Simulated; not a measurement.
# Ligand exchange: C3H6F2O + CH4OZn → C2H4F2O + C2H6OZn

Species: C3H6F2O `CC(F)OCF`, singlet; CH4OZn `C[O][ZnH]`, singlet; C2H4F2O `FCOCF`, singlet; C2H6OZn `C[O][Zn][CH3]`, singlet. The partners trade CH3 for H: C–CH3 and Zn–H bonds give way to C–H and Zn–CH3.

Shapes, held fixed at every level: PBE0-D4/def2-TZVP. Flexible molecules stand in one conformer, not always the lowest. Programs: an electronic-structure code. Electronic energies: no zero-point or thermal term.

```json
{"level": "HF/def2-SVP", "kind": "Hartree–Fock", "ΔE (kJ/mol)": "+12.8", "core time (sum over the molecules)": "–"}
{"level": "HF/def2-TZVPP", "kind": "Hartree–Fock", "ΔE (kJ/mol)": "+8.6", "core time (sum over the molecules)": "–"}
{"level": "SPW92/def2-TZVPP", "kind": "LDA", "ΔE (kJ/mol)": "+5.5", "core time (sum over the molecules)": "18 s"}
{"level": "r2SCAN-D4/def2-TZVPP", "kind": "meta-GGA", "ΔE (kJ/mol)": "+1.1", "core time (sum over the molecules)": "56 s"}
{"level": "BHLYP-D4/def2-TZVPP", "kind": "global hybrid", "ΔE (kJ/mol)": "+3.2", "core time (sum over the molecules)": "34 s"}
{"level": "PBE0-D4/def2-TZVPP", "kind": "global hybrid", "ΔE (kJ/mol)": "-0.4", "core time (sum over the molecules)": "38 s"}
{"level": "wB97X-V/def2-TZVPP", "kind": "range-separated hybrid", "ΔE (kJ/mol)": "+3.2", "core time (sum over the molecules)": "74 s"}
```

wB97X-V/def2-TZVPP gives ΔE = +3.2 kJ/mol; the levels span -0.4 to +12.8. That is about zero within the method's error. They disagree on the sign: 6 of 7 are positive. The median of the levels is +3.2. No measured value is set beside it here. Relativity is left out for Zn unless named. Core time is wall time times threads, on shared x86 and Arm servers, and rough.

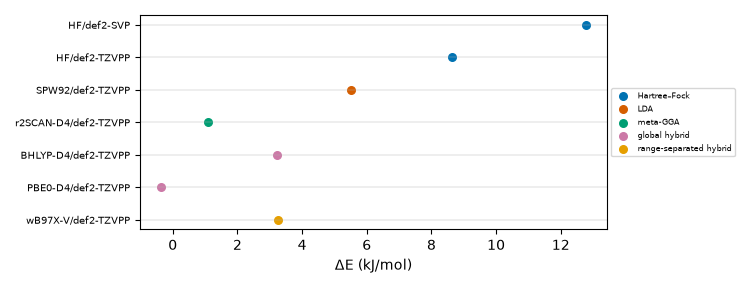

The values of the table, level by level.

Time and hardware: 31 timed runs behind this (inputs of 7 to 12 atoms) took 0.65 s to 3.1 min of wall time each (median 3.6 s), on 2 to 4 threads of AMD EPYC 7R13 (where recorded), plus one NVIDIA H100 GPU for 2 of the runs. For example: PBE0-D4/def2-TZVPP single point (4 runs), 1.5 to 9 s each on 2 to 4 threads; PBE0-D4/def2-TZVP vibrational analysis (3 runs), 59 s to 2.6 min each on 2 to 4 threads. This isn't a like-for-like benchmark. Some hosts and some GPUs were shared, so the times are rough. The program was a development build.
